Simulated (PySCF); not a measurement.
C₅H₁₁BN₂ (SMILES B1NCCN1C1CC1)

```yaml
atoms:
  - { symbol: B, position_ang: [-0.6663, -0.2214, 1.3673] }
  - { symbol: N, position_ang: [-2.0194, 0.1083, 1.2104] }
  - { symbol: C, position_ang: [-2.3946, 0.2569, -0.1792] }
  - { symbol: C, position_ang: [-1.0854, -0.0015, -0.9472] }
  - { symbol: N, position_ang: [-0.0986, -0.2874, 0.0816] }
  - { symbol: C, position_ang: [1.2138, -0.5704, -0.3668] }
  - { symbol: C, position_ang: [2.1460, 0.5583, -0.7332] }
  - { symbol: C, position_ang: [2.3918, -0.2588, 0.4999] }
  - { symbol: H, position_ang: [-0.1256, -0.4111, 2.3807] }
  - { symbol: H, position_ang: [-2.7397, 0.2303, 1.8986] }
  - { symbol: H, position_ang: [-3.1723, -0.4664, -0.4599] }
  - { symbol: H, position_ang: [-2.7868, 1.2632, -0.3796] }
  - { symbol: H, position_ang: [-1.1794, -0.8530, -1.6348] }
  - { symbol: H, position_ang: [-0.7818, 0.8719, -1.5392] }
  - { symbol: H, position_ang: [1.2802, -1.4642, -0.9900] }
  - { symbol: H, position_ang: [2.8048, 0.4341, -1.5792] }
  - { symbol: H, position_ang: [1.7874, 1.5669, -0.5969] }
  - { symbol: H, position_ang: [2.1970, 0.2055, 1.4528] }
  - { symbol: H, position_ang: [3.2189, -0.9520, 0.5071] }
```

Geometry: GFN2-xTB.

These are results of PySCF, PBE0/pcSseg-1, SCF density, gas phase, non-relativistic, not measurements.

Q: What can the converged electron density and electron localisation function tell about the bonding?

A: B–N (1.40 Å): the density is about 1.9 e/Å³ at the midpoint; the ELF peaks at about 0.95 between the atoms; a polar covalent bond.
C–N (1.42 Å): the density is about 2 e/Å³ at the midpoint; the ELF peaks at about 0.95 between the atoms (localised, covalent bonding).
N–H (1.00 Å): ρ is about 2.9 e/Å³ halfway; the ELF climbs to about 1 towards the hydrogen, as it does in any bond to H; an ordinary covalent bond to hydrogen.
C–C (1.54 Å): ρ at the midpoint is about 1.6 e/Å³; the ELF peaks at about 0.95 between the atoms; a covalent bond.

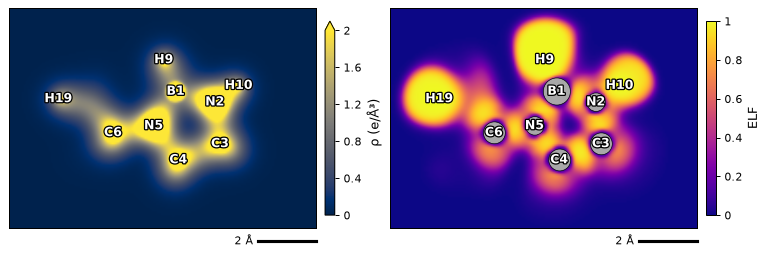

Computed electron density and electron localisation function on the plane of atoms B1, N5 and C6, in this order. Grey discs cover the atomic cores in the ELF map. 

Time and hardware: the PBE0/pcSseg-1 NMR shielding run behind this (19 atoms in its input) took 68 s (wall time) on one thread of Arm Neoverse N1, with a peak memory of 0.85 GiB. The host was shared with other jobs, which can slow a run.
